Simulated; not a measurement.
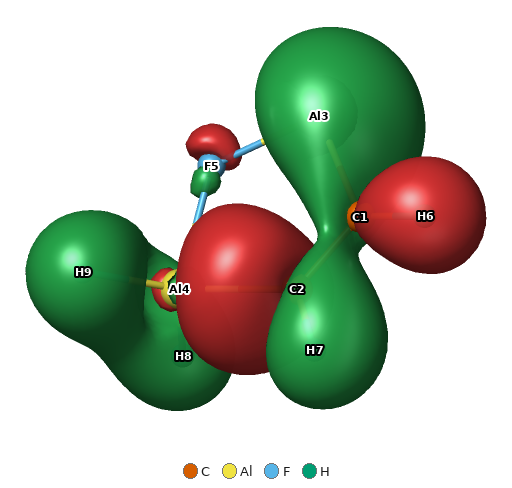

The picture shows: C₂H₄Al₂F (doublet). The HOMO−1 (β) at ±0.08 Å⁻³ᐟ² (green and red are the two phases), seen at a tilt.

Geometry: r2SCAN-D4/def2-SVP.

Level of theory: isolated molecule in a Gaussian basis; Kohn-Sham density functional theory, functional PBE0.

```yaml
atoms:
  - { symbol: C, position_ang: [-0.4352, -0.2025, -0.3593] }
  - { symbol: C, position_ang: [-1.0403, 0.0864, 0.8219] }
  - { symbol: Al, position_ang: [1.0707, 1.0025, -0.6509] }
  - { symbol: Al, position_ang: [-0.4244, 1.5569, 2.0483] }
  - { symbol: F, position_ang: [0.9915, 2.0002, 0.8244] }
  - { symbol: H, position_ang: [-0.7656, -1.0047, -1.0356] }
  - { symbol: H, position_ang: [-1.9123, -0.5477, 1.0784] }
  - { symbol: H, position_ang: [-1.3386, 2.8637, 2.0637] }
  - { symbol: H, position_ang: [0.3426, 1.0770, 3.3617] }
```

Describe this orbital and give its energy.

Answer. It lies mainly on C2 (about 30 %), Al4 (about 20 %), Al3 (about 15 %), C1 (about 10 %) and H7 (about 5 %). Its energy is −7.61 eV.

The run behind this (9 atoms in its input) took 17 s on 2 threads of Arm Neoverse V1. Command: `dft run input.yaml --threads 2 --pin off --max-ram 4350MiB --events-out events.jsonl --progress --plain --runs-dir runs`. The host was shared with other jobs. The program was a development build.
